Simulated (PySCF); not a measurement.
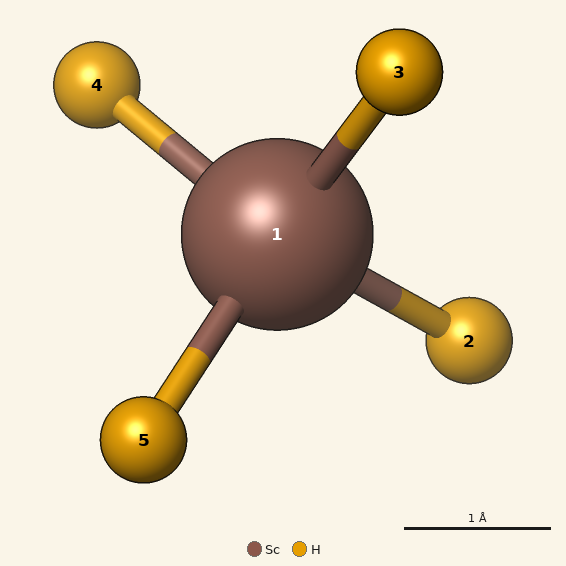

The atoms are numbered. Charge −1, singlet. The geometry was computed by an optimisation with PBE0/def2-TZVPD.

List the bonds and their lengths.

```csv
bond,length (Å)
Sc1–H2,1.900
Sc1–H3,1.900
Sc1–H4,1.900
Sc1–H5,1.900
```

The search tried a few shapes and spins; others may lie lower.

The calculation behind this (5 atoms in its input) needed 5.6 s on 4 threads (processor not recorded).
